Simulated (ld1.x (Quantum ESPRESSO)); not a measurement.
# Pseudopotential generation for Pt: TM, PBE

Aim: build the potential from the settings below, then test how well it stands in for the atom: other configurations, scattering, ghost states and the plane-wave cutoff that it needs.

The numbers are computed with ld1.x (Quantum ESPRESSO) 7.5 (PBE, scalar-relativistic, spin-unpolarised reference atom).

## Step 1: Settings

The settings as typed:

| Item | Value |
| --- | --- |
| element | platinum (Pt, Z = 78) |
| type | norm-conserving Troullier–Martins (Kleinman–Bylander form) |
| frozen core | [Xe] 4f14 |
| valence charge | 10 |
| reference configuration | 5d9 6s1 6p0 |
| partial waves | 6s (bound): rc 2.50 bohr; 6p (bound, empty): rc 3.80 bohr; 5d (bound): rc 1.50 bohr |
| local potential | the d channel |
| core correction | a·sin(br)/r model core inside 1.10 bohr |

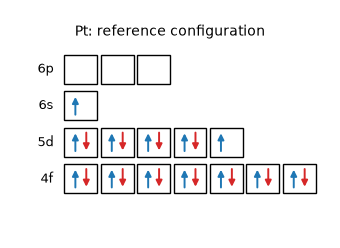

The outer shells as boxes. The arrows follow Hund's rule for the drawing; the calculation itself is spin-unpolarised.

An earlier all-electron run gives the scale for the radii.

All-electron outer shells of the reference configuration (PBE, scalar-relativistic, ld1.x):

```tsv
shell	level (eV)	outermost node (bohr)	outermost maximum (bohr)
4f	-70.08	–	0.38
5p	-56.02	0.53	0.98
5d	-6.14	0.57	1.26
6s	-5.66	1.14	2.38
6p	-0.84	1.36	3.69
```

## Step 2: The generation run

Pt.in reads:

```
 &input
   title='Pt', zed=78., rel=1, dft='PBE', iswitch=3,
   config='[Xe] 4f14 5d9 6s1 6p0',
   nld=3, rlderiv=4.10, eminld=-2.0, emaxld=5.0, deld=0.02
 /
 &inputp
   pseudotype=2, tm=.true., lloc=2,
   nlcc=.true., rcore=1.10,
   file_pseudopw='Pt.UPF', file_wfcaegen='ae.wfc', file_wfcncgen='nc.wfc', file_beta='beta', file_chi='chi'
 /
3
6S  1  0   1.00   0.00  2.50  2.50  0.0
6P  2  1   0.00   0.00  3.80  3.80  0.0
5D  3  2   9.00   0.00  1.50  1.50  0.0
 &test
   configts(1)='5d9 6s1 6p0'
 /
```

Run with:

```
ld1.x < Pt.in > Pt.out
```

Output in Pt.out (without the banner and most projector matrices):

```text
     Program LD1 v.7.5
     --------------------------- All-electron run ----------------------------

     Pt
     scalar relativistic calculation

     atomic number is 78.00
     dft =PBE   lsd =0 sic =0 latt =0  beta=0.20 tr2=1.0E-14
     Exchange-correlation= PBE
                           (   1   4   3   4   0   0   0)
     mesh =1277 r(mesh) =  98.81913 a.u. xmin = -7.00 dx = 0.01250
     1 Ry =  13.60569312 eV, c = 137.03599908

     n l     nl                  e(Ry)          e(Ha)          e(eV)
     1 0     1S 1( 2.00)     -5765.1789     -2882.5894    -78439.2542
     2 0     2S 1( 2.00)     -1012.7710      -506.3855    -13779.4512
     2 1     2P 1( 6.00)      -877.5779      -438.7889    -11940.0552
     3 0     3S 1( 2.00)      -237.8928      -118.9464     -3236.6959
     3 1     3P 1( 6.00)      -198.5305       -99.2653     -2701.1453
     4 0     4S 1( 2.00)       -51.1201       -25.5601      -695.5248
     4 1     4P 1( 6.00)       -38.2145       -19.1072      -519.9347
     3 2     3D 1(10.00)      -155.8883       -77.9441     -2120.9682
     5 0     5S 1( 2.00)        -7.4835        -3.7418      -101.8186
     5 1     5P 1( 6.00)        -4.1173        -2.0586       -56.0182
     4 2     4D 1(10.00)       -22.5518       -11.2759      -306.8335
     4 3     4F 1(14.00)        -5.1506        -2.5753       -70.0775
     5 2     5D 1( 9.00)        -0.4514        -0.2257        -6.1410
     6 0     6S 1( 1.00)        -0.4159        -0.2080        -5.6590
     6 1     6P 1( 0.00)        -0.0618        -0.0309        -0.8404

     final scf error:  8.4E-15 reached in  33 iterations

     Etot =  -36827.040744 Ry,  -18413.520372 Ha, -501057.414987 eV

     Ekin =   41083.472486 Ry,   20541.736243 Ha,  558969.119073 eV
     Encl =  -91527.342179 Ry,  -45763.671089 Ha,-1245292.930048 eV
     Eh   =   14325.193858 Ry,    7162.596929 Ha,  194904.191556 eV
     Exc  =    -708.364909 Ry,    -354.182454 Ha,   -9637.795568 eV

     normalization and overlap integrals

     s(1S/1S) =  1.000000  <r> =   0.0171  <r2> =    0.0004  r(max) =   0.0106
     s(2S/2S) =  1.000000  <r> =   0.0723  <r2> =    0.0062  r(max) =   0.0612
     s(2P/2P) =  1.000000  <r> =   0.0652  <r2> =    0.0052  r(max) =   0.0507
     s(3S/3S) =  1.000000  <r> =   0.1871  <r2> =    0.0400  r(max) =   0.1726
     s(3P/3P) =  1.000000  <r> =   0.1882  <r2> =    0.0411  r(max) =   0.1726
     s(4S/4S) =  1.000000  <r> =   0.4150  <r2> =    0.1944  r(max) =   0.3890
     s(4P/4P) =  1.000000  <r> =   0.4419  <r2> =    0.2219  r(max) =   0.4089
     s(3D/3D) =  1.000000  <r> =   0.1704  <r2> =    0.0340  r(max) =   0.1396
     s(5S/5S) =  1.000000  <r> =   0.9525  <r2> =    1.0184  r(max) =   0.8657
     s(5P/5P) =  1.000000  <r> =   1.1047  <r2> =    1.3824  r(max) =   0.9810
     s(4D/4D) =  1.000000  <r> =   0.4682  <r2> =    0.2534  r(max) =   0.4193
     s(4F/4F) =  1.000000  <r> =   0.5162  <r2> =    0.3247  r(max) =   0.3842
     s(5D/5D) =  1.000000  <r> =   1.6991  <r2> =    3.5189  r(max) =   1.2596
     s(6S/6S) =  1.000000  <r> =   2.9330  <r2> =    9.9362  r(max) =   2.3828
     s(6P/6P) =  1.000000  <r> =   5.0579  <r2> =   31.0052  r(max) =   3.6906

     ------------------------ End of All-electron run ------------------------

     --------------------- Generating NC pseudopotential ---------------------

      Generating local pot.: lloc=2, matching radius rcloc =   1.5000

      Computing core charge for nlcc:

       r > 1.11 : true rho core
       r < 1.11 : rho core = a sin(br)/r    a=  17.07  b=   2.27

      Integrated core pseudo-charge :  12.38

      Wfc   6S  rcut= 2.505  Using Troullier-Martins method

      Wfc   6P  rcut= 3.832  Using Troullier-Martins method

     ------------------- End of pseudopotential generation -------------------

     [... the all-electron block is printed once more ...]


     Computing logarithmic derivative in   4.10440
     Computing logarithmic derivative in   4.10440
     Computing the partial wave expansion
     R is outside the sphere for l=    0 j= 0.00
     R is outside the sphere for l=    1 j= 0.00
       no projector for channel:   2

     ---------------------- Testing the pseudopotential ----------------------

     Pt
     scalar relativistic calculation

     atomic number is 78.00   valence charge is 10.00
     dft =PBE   lsd =0 sic =0 latt =0  beta=0.20 tr2=1.0E-14
     mesh =1277 r(mesh) =  98.81913 xmin = -7.00 dx = 0.01250

     n l     nl             e AE (Ry)        e PS (Ry)    De AE-PS (Ry)
     3 2     5D   1( 9.00)       -0.45135       -0.45135       -0.00000
     1 0     6S   1( 1.00)       -0.41593       -0.41593        0.00000
     2 1     6P   1( 0.00)       -0.06177       -0.06177        0.00000

     eps = 7.2E-16  iter = 11

     Etot =  -36827.040744 Ry,  -18413.520372 Ha, -501057.414987 eV
     Etotps =   -74.230130 Ry,     -37.115065 Ha,   -1009.952371 eV

     Ekin =      40.723453 Ry,      20.361726 Ha,     554.070801 eV
     Encl =    -132.285052 Ry,     -66.142526 Ha,   -1799.829828 eV
     Ehrt =      50.389676 Ry,      25.194838 Ha,     685.586472 eV
     Ecxc =     -33.599073 Ry,     -16.799537 Ha,    -457.138682 eV
     (Ecc =     -20.832231 Ry,     -10.416116 Ha,    -283.436943 eV)
     Epseu=       0.540867 Ry,       0.270433 Ha,       7.358866 eV

     ---------------------- End of pseudopotential test ----------------------
```

Wall time 1.7 s (1 thread, shared host). This counts the later configuration tests of the new file too.

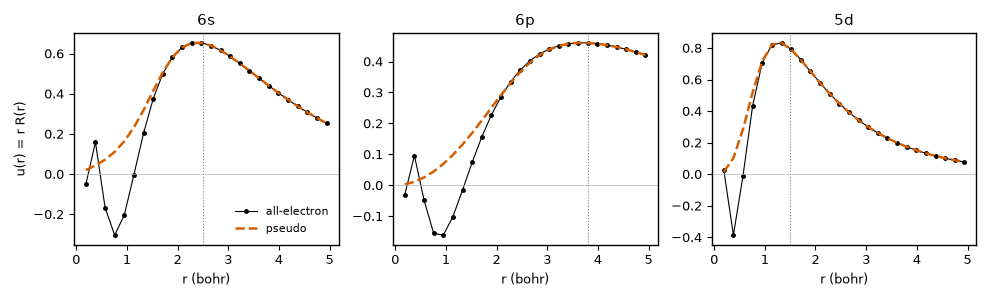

Bound waves of the atom and their pseudo partners (6s, 6p, 5d), with the matching radii dotted. The curves join 26 sampled radii, too few to resolve the innermost nodes.

## Step 3: Configuration tests

Pt.test.in reads:

```
 &input
   title='Pt', zed=78., rel=1, dft='PBE', iswitch=2,
   config='[Xe] 4f14 5d9 6s1 6p0'
 /
 &test
   file_pseudo='Pt.UPF', nconf=8,
   configts(1)='5d9 6s1 6p0',
   configts(2)='5d9 6s0 6p0',
   configts(3)='5d8 6s0 6p0',
   configts(4)='5d7 6s0 6p0',
   configts(5)='5d8 6s1 6p1',
   configts(6)='5d8 6s1 6p0',
   configts(7)='5d9.5 6s0.5 6p0',
   configts(8)='5d9 6s0.5 6p0'
 /
```

Run with:

```
ld1.x < Pt.test.in > Pt.test.out
```

Pt.test.out, the pseudopotential blocks, each with the warnings that came before it:

```text
     ---------------------- Testing the pseudopotential ----------------------

     Pt
     scalar relativistic calculation

     atomic number is 78.00   valence charge is 10.00
     dft =PBE   lsd =0 sic =0 latt =0  beta=0.20 tr2=1.0E-14
     mesh =1277 r(mesh) =  98.81913 xmin = -7.00 dx = 0.01250

     n l     nl             e AE (Ry)        e PS (Ry)    De AE-PS (Ry)
     3 2     5D   1( 9.00)       -0.45135       -0.45135       -0.00000
     1 0     6S   1( 1.00)       -0.41593       -0.41593        0.00000
     2 1     6P   1( 0.00)       -0.06177       -0.06177        0.00000

     eps = 1.0E-15  iter = 11

     Etot =  -36827.040744 Ry,  -18413.520372 Ha, -501057.414987 eV
     Etotps =   -74.230130 Ry,     -37.115065 Ha,   -1009.952373 eV

     Ekin =      40.723453 Ry,      20.361726 Ha,     554.070799 eV
     Encl =    -132.285052 Ry,     -66.142526 Ha,   -1799.829828 eV
     Ehrt =      50.389676 Ry,      25.194838 Ha,     685.586473 eV
     Ecxc =     -33.599073 Ry,     -16.799537 Ha,    -457.138682 eV
     (Ecc =     -20.832231 Ry,     -10.416116 Ha,    -283.436943 eV)
     Epseu=       0.540867 Ry,       0.270433 Ha,       7.358866 eV

     ---------------------- End of pseudopotential test ----------------------

     Warning: n=2, l=1 expected 0 nodes, found 1
     ---------------------- Testing the pseudopotential ----------------------

     Pt
     [...]
     n l     nl             e AE (Ry)        e PS (Ry)    De AE-PS (Ry)
     3 2     5D   1( 9.00)       -1.05131       -1.05028       -0.00103
     1 0     6S   1( 0.00)       -0.94666       -0.94891        0.00225
     2 1     6P   1( 0.00)       -0.48931       -0.55214        0.06283  !

     eps = 8.4E-16  iter = 10

     Etot =  -36826.365005 Ry,  -18413.182502 Ha, -501048.221089 eV
     Etotps =   -73.553110 Ry,     -36.776555 Ha,   -1000.741049 eV
     dEtot_ae =       0.675739 Ry
     dEtot_ps =       0.677020 Ry,   Delta E=      -0.001281 Ry

     [...]
     ---------------------- End of pseudopotential test ----------------------

     ---------------------- Testing the pseudopotential ----------------------

     Pt
     [...]
     n l     nl             e AE (Ry)        e PS (Ry)    De AE-PS (Ry)
     3 2     5D   1( 8.00)       -1.90197       -1.90601        0.00404
     1 0     6S   1( 0.00)       -1.62679       -1.62884        0.00205
     2 1     6P   1( 0.00)       -1.05468       -1.05468        0.00000

     eps = 9.7E-15  iter =  9

     Etot =  -36824.897554 Ry,  -18412.448777 Ha, -501028.255408 eV
     Etotps =   -72.084519 Ry,     -36.042260 Ha,    -980.759846 eV
     dEtot_ae =       2.143189 Ry
     dEtot_ps =       2.145611 Ry,   Delta E=      -0.002422 Ry

     [...]
     ---------------------- End of pseudopotential test ----------------------

     Warning: n=1, l=0 expected 0 nodes, found 1
     ---------------------- Testing the pseudopotential ----------------------

     Pt
     [...]
     n l     nl             e AE (Ry)        e PS (Ry)    De AE-PS (Ry)
     3 2     5D   1( 7.00)       -2.84915       -2.86596        0.01681  !
     1 0     6S   1( 0.00)       -2.37844       -2.37844        0.00000
     2 1     6P   1( 0.00)       -1.70109       -1.70109        0.00000

     eps = 7.5E-16  iter =  7

     Etot =  -36822.529665 Ry,  -18411.264833 Ha, -500996.038641 eV
     Etotps =   -69.706446 Ry,     -34.853223 Ha,    -948.404511 eV
     dEtot_ae =       4.511078 Ry
     dEtot_ps =       4.523684 Ry,   Delta E=      -0.012606 Ry

     [...]
     ---------------------- End of pseudopotential test ----------------------

     BEWARE! Errors in PS-KS equations
     ---------------------- Testing the pseudopotential ----------------------

     Pt
     [...]
     n l     nl             e AE (Ry)        e PS (Ry)    De AE-PS (Ry)
     3 2     5D   1( 8.00)       -0.73195       -1.21690        0.48495  !
     1 0     6S   1( 1.00)       -0.58012       -1.02540        0.44529  !
     2 1     6P   1( 1.00)       -0.15448       -0.15448        0.00000

     eps = 6.8E-15  iter = 31

     Etot =  -36826.558011 Ry,  -18413.279005 Ha, -501050.847068 eV
     Etotps =   -73.562200 Ry,     -36.781100 Ha,   -1000.864713 eV
     dEtot_ae =       0.482733 Ry
     dEtot_ps =       0.667931 Ry,   Delta E=      -0.185198 Ry

     [...]
     ---------------------- End of pseudopotential test ----------------------

     ---------------------- Testing the pseudopotential ----------------------

     Pt
     [...]
     n l     nl             e AE (Ry)        e PS (Ry)    De AE-PS (Ry)
     3 2     5D   1( 8.00)       -1.21272       -1.21690        0.00418
     1 0     6S   1( 1.00)       -1.02650       -1.02540       -0.00110
     2 1     6P   1( 0.00)       -0.53658       -0.53658        0.00000

     eps = 1.5E-15  iter =  9

     Etot =  -36826.219990 Ry,  -18413.109995 Ha, -501046.248059 eV
     Etotps =   -73.407720 Ry,     -36.703860 Ha,    -998.762910 eV
     dEtot_ae =       0.820754 Ry
     dEtot_ps =       0.822410 Ry,   Delta E=      -0.001656 Ry

     [...]
     ---------------------- End of pseudopotential test ----------------------

     ---------------------- Testing the pseudopotential ----------------------

     Pt
     [...]
     n l     nl             e AE (Ry)        e PS (Ry)    De AE-PS (Ry)
     3 2     5D   1( 9.50)       -0.38728       -0.38633       -0.00095
     1 0     6S   1( 0.50)       -0.38679       -0.38826        0.00147
     2 1     6P   1( 0.00)       -0.05090       -0.05146        0.00055

     eps = 8.0E-15  iter =  7

     Etot =  -36827.049767 Ry,  -18413.524884 Ha, -501057.537761 eV
     Etotps =   -74.238347 Ry,     -37.119174 Ha,   -1010.064168 eV
     dEtot_ae =      -0.009024 Ry
     dEtot_ps =      -0.008217 Ry,   Delta E=      -0.000807 Ry

     [...]
     ---------------------- End of pseudopotential test ----------------------

     ---------------------- Testing the pseudopotential ----------------------

     Pt
     [...]
     n l     nl             e AE (Ry)        e PS (Ry)    De AE-PS (Ry)
     3 2     5D   1( 9.00)       -0.74113       -0.74056       -0.00057
     1 0     6S   1( 0.50)       -0.67339       -0.67434        0.00095
     2 1     6P   1( 0.00)       -0.26378       -0.26440        0.00061

     eps = 4.4E-15  iter = 10

     Etot =  -36826.769265 Ry,  -18413.384633 Ha, -501053.721335 eV
     Etotps =   -73.958307 Ry,     -36.979153 Ha,   -1006.254029 eV
     dEtot_ae =       0.271478 Ry
     dEtot_ps =       0.271823 Ry,   Delta E=      -0.000345 Ry

     [...]
     ---------------------- End of pseudopotential test ----------------------
```

1 test gave no usable energy difference (5d8 6s1 6p1).

The tests as a table, with energies relative to 5d9 6s1 6p0. A star marks tests that logged a warning.

| valence configuration | charge | ΔE all-electron (eV) | error AE − PS (meV) |
| --- | --- | --- | --- |
| 5d9 6s0 6p0 * | +1 | 9.194 | -17 |
| 5d8 6s0 6p0 | +2 | 29.160 | -33 |
| 5d7 6s0 6p0 * | +3 | 61.376 | -172 |
| 5d8 6s1 6p0 | +1 | 11.167 | -23 |
| 5d9.5 6s0.5 6p0 | 0 | -0.123 | -11 |
| 5d9 6s0.5 6p0 | +0.5 | 3.694 | -4.7 |

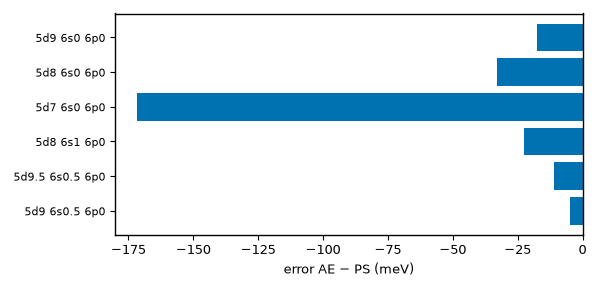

Error of the potential in each test configuration.

## Step 4: Scattering by logarithmic derivatives

Taken from the files of the generation run. The phase is arctan(r·u′/u) with u = r·R, unwrapped, with energies in Ry. A pole is an energy at which the radial function vanishes at the test radius. The pseudo phase is shifted by a multiple of π to meet the all-electron one at the reference energy. Levels narrower than the energy grid can be missing from the poles. Where the grid stepped over a known ghost or core level, its pole and its step of π were put in at the level's energy. The last column is the largest difference on the grid between −1 and +1 Ry.

| channel | radius (bohr) | reference (Ry) | poles AE | poles PS | window around the reference with phases within 0.05 rad (Ry) | largest difference near zero (rad) |
| --- | --- | --- | --- | --- | --- | --- |
| s | 4.10 | -0.42 | -0.17, 2.77 | -0.17, 2.65 | below 1.0 | 0.027 |
| p | 4.10 | -0.06 | 0.58, 3.77 | -0.64, 0.59, 3.64 | -0.6 to 4.7 | 3.136 |
| d | 4.10 | -0.45 | -0.42, 1.87 | -0.42, 1.86 | below 3.3 | 0.002 |

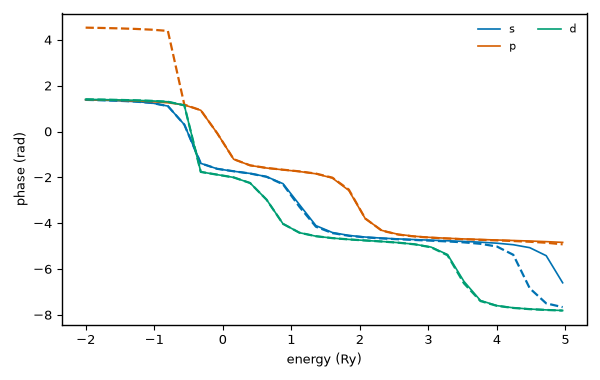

Phases by channel: all-electron solid, pseudo dashed.

## Step 5: Plane-wave convergence, by spherical Bessel functions

A separate test, outside the generator: the pseudo-atom's Hamiltonian at the reference potential is diagonalised in spherical Bessel functions j_l(qr) that vanish at 20 bohr, with q² up to the cutoff.

All-electron valence levels (Ry): 6s -0.4159, 6p -0.0618, 5d -0.4513. The lowest levels of each channel (Ry) by cutoff; the last column sums, over occupied levels, occupation times the distance from the level at 400 Ry. A positive value at high cutoff is not a bound level.

| cutoff (Ry) | s #1 | s #2 | p #1 | p #2 | d #1 | f #1 | Σ f·Δε (mRy) |
| --- | --- | --- | --- | --- | --- | --- | --- |
| 8 | -1.2137 | -0.4084 | -0.0617 | 0.0570 | 0.0374 | 0.1140 | 4406.6 |
| 12 | -2.8777 | -0.4117 | -0.0617 | 0.0570 | -0.1000 | 0.1140 | 3166.7 |
| 18 | -3.9111 | -0.4153 | -0.2579 | -0.0617 | -0.3088 | 0.1140 | 1283.4 |
| 21 | -4.0591 | -0.4157 | -0.4244 | -0.0617 | -0.3660 | 0.1140 | 767.9 |
| 30 | -4.1560 | -0.4158 | -0.6209 | -0.0617 | -0.4364 | 0.1140 | 135.1 |
| 40 | -4.1590 | -0.4159 | -0.6398 | -0.0617 | -0.4506 | 0.1140 | 6.9 |
| 50 | -4.1606 | -0.4159 | -0.6402 | -0.0617 | -0.4509 | 0.1140 | 4.1 |
| 55 | -4.1611 | -0.4159 | -0.6404 | -0.0617 | -0.4509 | 0.1140 | 3.6 |
| 70 | -4.1618 | -0.4159 | -0.6413 | -0.0617 | -0.4512 | 0.1140 | 0.8 |
| 90 | -4.1619 | -0.4159 | -0.6416 | -0.0617 | -0.4513 | 0.1140 | 0.0 |
| 400 | -4.1619 | -0.4159 | -0.6416 | -0.0617 | -0.4513 | 0.1140 | 0.0 |

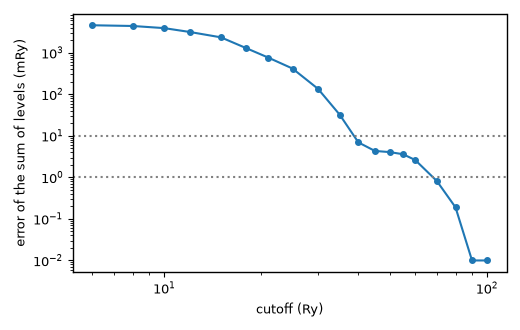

Occupation-weighted error of the valence levels against the cutoff; the dotted lines mark 10 and 1 mRy.

The sum stays within 10 mRy from 40 Ry and within 1 mRy from 70 Ry. The sum leaves out empty levels, which can need more. Ghost test: ghost states, bound below the all-electron valence or empty levels of the same l: s at -56.6 eV, p at -8.7 eV.

## Step 6: What came out

| quantity | value |
| --- | --- |
| cutoffs for 10 and 1 mRy, occupied levels | 40 Ry and 70 Ry |
| bound ghosts | s at -56.63 eV, p at -8.73 eV |
| largest test error (AE − PS) | -172 meV, for 5d7 6s0 6p0 (one of 3 tests with a warning) (1 test unsolved) |
| largest phase difference near zero energy, channels read | 3.136 rad |

A bound ghost (s, p) makes it unfit for use: electrons can fall into a state that the atom doesn't have. The worst unpolarised test, 5d7 6s0 6p0, is off by 172 meV on 61.4 eV; by total energies transferability rates as fair for so large an energy. That test lies far up in energy; among those under 40 eV, nearer to bonding, the largest error is 33 meV. Of the tests 1 gave no usable energy difference, which is a warning in itself. The potential is of middling hardness: the looser tolerance needs 40 Ry. The slowest occupied level is 5d: taken alone it needs 40 Ry to come within 1 mRy, against 18 Ry for 6s. Near zero energy the largest phase difference among the channels read is 3.14 rad, in the p channel. A step near π is an extra or missing state, not a misfit of shape. The pseudo curves have a pole with no partner nearby in the atom's: p at -0.64 Ry. All of this concerns the isolated atom, not yet a solid.
